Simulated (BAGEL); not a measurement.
**SiSeF3 (SMILES F[Si](F)(F)[Se]): ROHF/def2-SVP (density fitting with qzvpp-jkfit)**

Aim: the energy change on altering one bond length of SiSeF3 at ROHF/def2-SVP (density fitting with qzvpp-jkfit), from 2 runs. 

The results are computed with BAGEL 1.2.2.

1 further run of the same task is left out (set aside as unsound or not needed).

## (1) The molecule

SiSeF3 has 5 atoms, charge 0, and is taken as a doublet. As SMILES, `F[Si](F)(F)[Se]`. Geometry: relaxed at PBE0-D4/def2-TZVP.

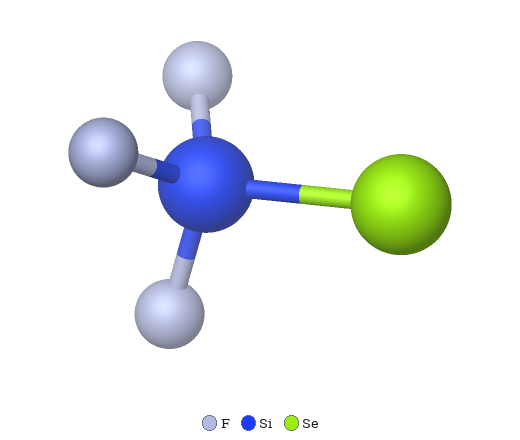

The structure, seen from a chosen angle (fluorine light blue, silicon blue, selenium green).

## (2) A single-point energy at ROHF/def2-SVP (density fitting with qzvpp-jkfit)

Contents of job.json:

```json
{ "bagel" : [

{
  "title" : "molecule",
  "basis" : "svp",
  "df_basis" : "qzvpp-jkfit",
  "angstrom" : "true",
  "geometry" : [
    { "atom" : "F", "xyz" : [       0.019100,       0.030200,       1.613100 ] },
    { "atom" : "Si", "xyz" : [       0.076200,      -0.080300,       0.044800 ] },
    { "atom" : "F", "xyz" : [      -0.439500,      -1.506900,      -0.373500 ] },
    { "atom" : "F", "xyz" : [       1.594500,       0.038500,      -0.349900 ] },
    { "atom" : "Se", "xyz" : [      -1.200400,       1.445000,      -0.975800 ] }
  ]
},

{ "title" : "rohf", "nopen" : 1 },

{ "title" : "print", "file" : "orbitals.molden", "orbitals" : "true" }

]}
```

Run with:

```
BAGEL_NUM_THREADS=1 BAGEL job.json > job.out
```

The program printed:

```text
* using 1 threads per process

  ===============================================================
  ===============================================================

  *** Geometry ***

  { "atom" : "F", "xyz" : [      0.036094,      0.057070,      3.048317 ] },
  { "atom" : "Si", "xyz" : [      0.143997,     -0.151745,      0.084660 ] },
  { "atom" : "F", "xyz" : [     -0.830535,     -2.847628,     -0.705813 ] },
  { "atom" : "F", "xyz" : [      3.013168,      0.072754,     -0.661215 ] },
  { "atom" : "Se", "xyz" : [     -2.268427,      2.730654,     -1.843995 ] },

  Number of auxiliary basis functions:      625

  Since a DF basis is specified, we compute 2- and 3-index integrals:
    o Being stored without compression. Storage requirement is 0.042 GB

  Number of basis functions:       92
  Number of electrons      :       75

    * METHOD: MOLECULE                             0.34

  *** Open-shell HF ***

  === Nuclear Repulsion ===
   443.9863596213

      * DIIS with orbital gradients will be used.

  === ROHF iteration (svp) ===
      0      -2986.39243251          0.04039715           0.28
      1      -2986.56436334          0.02570061           0.28
      2      -2986.62728078          0.01542262           0.29
      3      -2986.66378173          0.00042132           0.28
      4      -2986.66384492          0.00009182           0.28
      5      -2986.66384748          0.00002228           0.28
      6      -2986.66384780          0.00000879           0.28
      7      -2986.66384782          0.00000442           0.28
      8      -2986.66384785          0.00000235           0.28
      9      -2986.66384786          0.00000150           0.28
     10      -2986.66384786          0.00000075           0.28
     11      -2986.66384786          0.00000020           0.28
     12      -2986.66384787          0.00000008           0.28
     13      -2986.66384787          0.00000004           0.28
     14      -2986.66384787          0.00000002           0.28
     15      -2986.66384787          0.00000002           0.28
     16      -2986.66384787          0.00000002           0.28
     17      -2986.66384787          0.00000002           0.28
     18      -2986.66384787          0.00000002           0.28
     19      -2986.66384787          0.00000002           0.28
     20      -2986.66384787          0.00000002           0.28
     21      -2986.66384787          0.00000002           0.28
     22      -2986.66384787          0.00000002           0.28
     23      -2986.66384787          0.00000001           0.28
     24      -2986.66384787          0.00000001           0.28
     25      -2986.66384787          0.00000001           0.28
     26      -2986.66384787          0.00000001           0.28
    * SCF iteration converged.

    * S^2 (ROHF) is 0.7500

    * Permanent dipole moment:
           (    0.279750,    -0.376047,     0.223691) a.u.

    * METHOD: ROHF                                 7.82

    * METHOD: PRINT                                0.01

  ===============================================================
```

Wall time 8.4 s (1 thread of Arm Neoverse V2, shared host); peak memory 0.18 GiB.

## (3) The distorted shape

Contents of job.json:

```json
{ "bagel": [

{
  "title": "molecule",
  "basis": "svp",
  "df_basis": "qzvpp-jkfit",
  "angstrom": "true",
  "geometry": [
    { "atom": "F", "xyz": [      -0.436358,      -0.005437,       1.731502 ] },
    { "atom": "Si", "xyz": [      -0.379258,      -0.115937,       0.163202 ] },
    { "atom": "F", "xyz": [      -0.894958,      -1.542537,      -0.255098 ] },
    { "atom": "F", "xyz": [       1.594500,       0.038500,      -0.349900 ] },
    { "atom": "Se", "xyz": [      -1.655858,       1.409363,      -0.857398 ] }
  ]
},

{ "title": "rohf", "nopen": 1 },

{ "title": "print", "file": "orbitals.molden", "orbitals": "true" }

]}
```

Run with:

```
BAGEL_NUM_THREADS=1 BAGEL job.json > job.out
```

The program printed:

```text
* using 1 threads per process

  ===============================================================
  ===============================================================

  *** Geometry ***

  { "atom" : "F", "xyz" : [     -0.824597,     -0.010274,      3.272065 ] },
  { "atom" : "Si", "xyz" : [     -0.716694,     -0.219089,      0.308407 ] },
  { "atom" : "F", "xyz" : [     -1.691226,     -2.914972,     -0.482065 ] },
  { "atom" : "F", "xyz" : [      3.013168,      0.072754,     -0.661215 ] },
  { "atom" : "Se", "xyz" : [     -3.129118,      2.663310,     -1.620247 ] },

  Number of auxiliary basis functions:      625

  Since a DF basis is specified, we compute 2- and 3-index integrals:
    o Being stored without compression. Storage requirement is 0.042 GB

  Number of basis functions:       92
  Number of electrons      :       75

    * METHOD: MOLECULE                             0.33

  *** Open-shell HF ***

  === Nuclear Repulsion ===
   424.3505762813

      * DIIS with orbital gradients will be used.

  === ROHF iteration (svp) ===
      0      -2986.23991514          0.04351873           0.28
      1      -2986.42002546          0.03169199           0.28
      2      -2986.50972955          0.02106728           0.28
      3      -2986.58356059          0.00087468           0.28
      4      -2986.58379390          0.00047063           0.28
      5      -2986.58385266          0.00011260           0.29
      6      -2986.58385968          0.00004118           0.28
      7      -2986.58386124          0.00001955           0.28
      8      -2986.58386198          0.00001448           0.28
      9      -2986.58386252          0.00001427           0.28
     10      -2986.58386336          0.00001414           0.28
     11      -2986.58386491          0.00001392           0.28
     12      -2986.58387253          0.00001284           0.28
     13      -2986.58388527          0.00001125           0.28
     14      -2986.58389154          0.00001002           0.28
     15      -2986.58389692          0.00000795           0.28
     16      -2986.58389691          0.00001632           0.28
     17      -2986.58390862          0.00001543           0.28
     18      -2986.58390690          0.00000760           0.28
     19      -2986.58390825          0.00000387           0.28
     20      -2986.58390898          0.00000360           0.28
     21      -2986.58390937          0.00000151           0.28
     22      -2986.58390933          0.00000093           0.28
     23      -2986.58390938          0.00000072           0.28
     24      -2986.58390946          0.00000050           0.28
     25      -2986.58390947          0.00000026           0.28
     26      -2986.58390948          0.00000016           0.28
     27      -2986.58390948          0.00000009           0.28
     28      -2986.58390948          0.00000005           0.28
     29      -2986.58390948          0.00000005           0.28
     30      -2986.58390948          0.00000004           0.28
     31      -2986.58390948          0.00000002           0.28
     32      -2986.58390948          0.00000001           0.28
     33      -2986.58390948          0.00000001           0.28
    * SCF iteration converged.

    * S^2 (ROHF) is 0.7500

    * Permanent dipole moment:
           (    1.230309,    -0.456603,     0.101170) a.u.

    * METHOD: ROHF                                 9.75

    * METHOD: PRINT                                0.01

  ===============================================================
```

It took 11 s on 1 thread of Arm Neoverse V2, shared host; peak memory 0.18 GiB.

## (4) Outcome

At ROHF/def2-SVP (density fitting with qzvpp-jkfit):

```
                                                          quantity           value
                                         first shape: total energy  -2986.66385 Eh
                                        first shape: dipole moment          1.32 D
                                                 first shape: ⟨S²⟩           0.750
                                     distorted shape: total energy  -2986.58391 Eh
                                    distorted shape: dipole moment          3.35 D
                                             distorted shape: ⟨S²⟩           0.750
energy change with the Si2–F4 bond stretched from 1.573 to 2.045 Å        2.175 eV
```

**Reading.** With the Si2–F4 bond stretched from 1.573 to 2.045 Å the energy rises by 2.18 eV (50 kcal/mol). The first shape isn't relaxed at this level, so the change isn't measured from a minimum.
